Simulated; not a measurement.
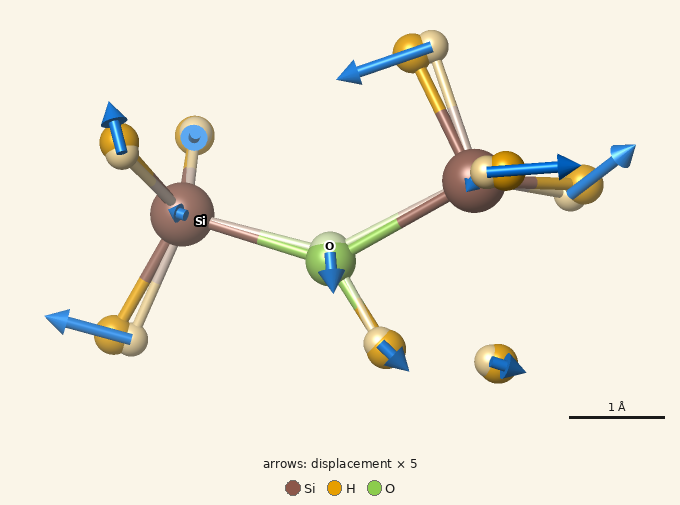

A constrained relaxation of Si₂H₈O. The starting structure is drawn faded, the final one solid; blue arrows show the displacements, 5 times their true length. The two geometries are superimposed by the best rigid fit.

Style: ball-and-stick. Shown at a tilt.

The reaction that was planned forms Si1–O7, H2–H6 and breaks Si1–H2, H6–O7 (atoms numbered from 1 in input order).

All numbers below come from RKS PBE0-D4/def2-SVP. Settings: held fixed: the distance between atoms 1 (Si) and 7 (O), the distance between atoms 2 (H) and 6 (H), the distance between atoms 1 (Si) and 2 (H), the distance between atoms 6 (H) and 7 (O), counting from 1; force threshold 0.04 eV/Å; at most 150 steps.

**Describe the change and its energy.**

An H atom moves most after the best rigid fit: 0.21 Å. By element the largest moves are H 0.21 Å, O 0.09 Å, Si 0.04 Å. Among the contacts that change: O–Si 1.641 → 1.719 Å, H–Si 1.450 → 1.489 Å, H–Si 1.488 → 1.521 Å. Bond angles that change, for instance: H–Si–H 131.9° → 116.3°, H–Si–O 110.2° → 118.3°, H–O–Si 135.3° → 141.0°. The energy falls by 0.281 eV in 5 accepted moves (6 points after the start). The largest force component left free by the constraints goes from 0.9 to 0.0064 eV/Å. The line search rejected the trial step at point 4 of the run, counted from 0. The run took 8 s on 4 threads of Arm Neoverse V1 (shared host).
